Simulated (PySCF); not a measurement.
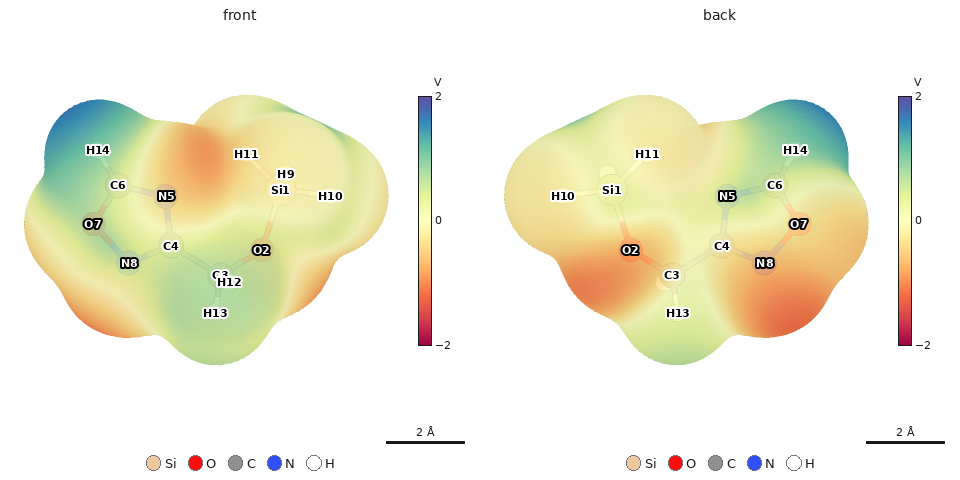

C₃H₆N₂O₂Si. The molecular electrostatic potential painted on the density surface at 0.001 e/bohr³, seen from the front and from behind; red is negative and blue positive.

Geometry: GFN2-xTB.

Method: PBE0/pcSseg-1, SCF density, gas phase, non-relativistic in PySCF 2.14.0.

Input

```
{"job": {"kind": "nmr", "xc": "PBE0", "basis": "pcSseg-1"}, "charge": 0, "multiplicity": 1}
Si    -1.661523     1.386973    -0.389114
O     -1.712148    -0.240073    -0.347222
C     -0.730190    -1.172102    -0.649105
C      0.584795    -0.851654    -0.034258
N      1.238389     0.328468    -0.252335
C      2.308257     0.195928     0.459307
O      2.369778    -0.970113     1.091730
N      1.238292    -1.645257     0.765090
H     -1.152170     1.880458    -1.667829
H     -3.085954     1.612566    -0.194832
H     -0.852505     1.943366     0.696854
H     -0.591048    -1.222199    -1.739096
H     -1.059088    -2.150551    -0.284017
H      3.104435     0.903717     0.572561
```

Run with:

```sh
OMP_NUM_THREADS=1 python probes_run.py task.json out
```

Question: Describe the electrostatic potential map.

Answer: The most negative region (about −1.2 V, or −28 kcal/mol for a unit charge) lies over N8, the most positive (about +1.6 V, or +37 kcal/mol for a unit charge) over H14. N8 is a likely acceptor of a hydrogen bond.

Question: What dipole moment does the calculation give?

Answer: Its dipole moment is 2.09 D.

Cost: the PBE0/pcSseg-1 NMR shielding run behind this (14 atoms in its input) needed 93 s on one thread of Intel Xeon at 2.5 GHz, with a peak memory of 0.77 GiB. The host was shared with other jobs.
